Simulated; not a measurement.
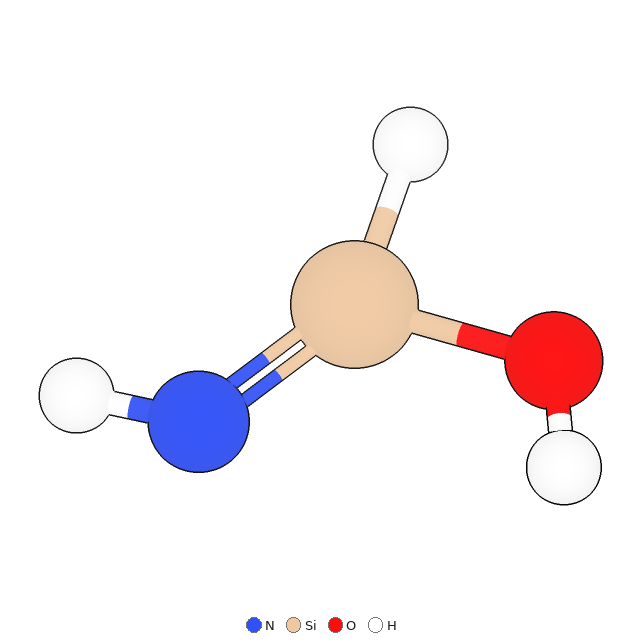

The picture comes from a calculation with the program.

Multiple sticks mark multiple bonds (one Kekulé form).

Geometry: moved along internal coordinates away from the minimum.

> What is the molecular formula?

H₃NOSi, 6 atoms: 3 hydrogen, 1 nitrogen, 1 oxygen and 1 silicon.

> How many bonds of each kind are drawn?

1 N–Si, 1 O–Si, 1 N–H, 1 Si–H, 1 O–H.

> Name some functional groups or characteristic bonds that it holds.

Among them: Si–H bond, Si–O bond.

> What is its SMILES?

[H]/N=[SiH]/O

Cost: the PBE-D4/def2-TZVPP run behind this (6 atoms in its input) needed 1.8 s on 2 threads (processor not recorded). The program was a development build.
